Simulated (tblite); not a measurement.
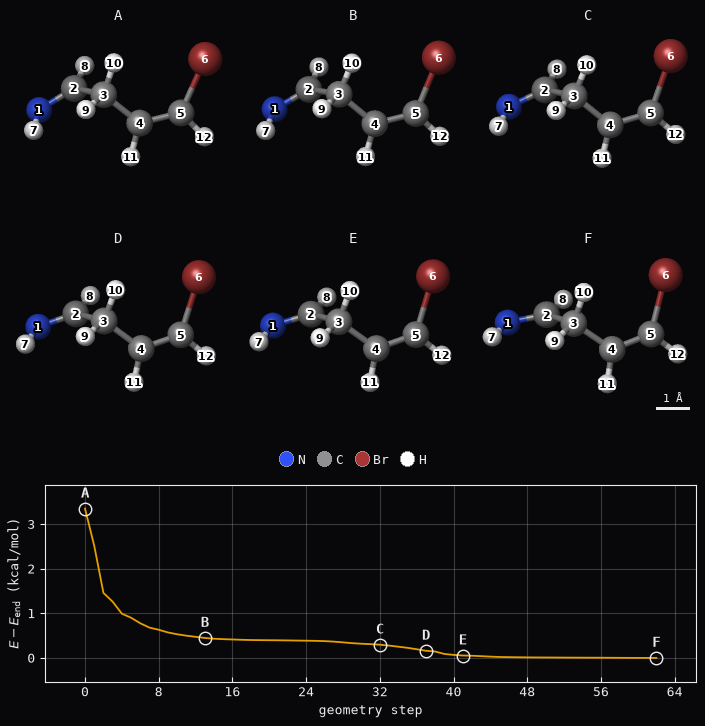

Frames of a relaxation of C₄H₆BrN, marked on the history of the run. The picture is a ball-and-stick view, seen face on.

Method: GFN2-xTB geometry optimisation, gas phase in tblite. 

What happens along the run?

The energy falls by 3.35 kcal/mol in 62 geometry steps. The atom that moves furthest after the best rigid fit is H7 (0.62 Å). By element the largest moves are H 0.62 Å, Br 0.41 Å, N 0.33 Å, C 0.18 Å. Among the contacts that change: C5–Br6 1.855 → 1.896 Å, N1–C2 1.286 → 1.248 Å, C4–H11 1.101 → 1.082 Å, C2–C3 1.525 → 1.512 Å. Among the angles between lasting bonds that change: N1–C2–C3 122.8° → 128.3°, C4–C3–H10 114.1° → 110.0°, C2–N1–H7 111.9° → 115.7°. Among other motions, groups turn about C2–C3 by about 25°. From step 0 to 13: H7 moves most (0.12 Å), energy −2.90 kcal/mol. From step 13 to 32: H7 moves most (0.15 Å), energy −0.15 kcal/mol. From step 32 to 37: H7 moves most (0.19 Å), energy −0.14 kcal/mol. From step 37 to 41: H7 moves most (0.09 Å), energy −0.11 kcal/mol. From step 41 to 62: H7 moves most (0.16 Å), energy −0.05 kcal/mol.

```
step  E − E(0), kcal/mol
   0                0.00
   1               -0.83
   2               -1.89
   3               -2.09
   4               -2.36
   5               -2.45
   6               -2.57
   7               -2.67
   8               -2.72
   9               -2.78
  10               -2.82
  13               -2.90
  15               -2.93
  18               -2.95
  21               -2.95
  24               -2.96
  26               -2.97
  29               -3.02
  32               -3.05
  35               -3.12
  37               -3.19
  40               -3.28
  43               -3.31
  46               -3.33
  48               -3.34
  51               -3.34
  54               -3.34
  57               -3.34
  59               -3.35
  62               -3.35
```

The GFN2-xTB geometry optimisation behind this (12 atoms in its input) took 0.42 s of wall time on one thread of Intel Xeon, with a peak memory of 0.18 GiB. The host was shared, so the time is rough.
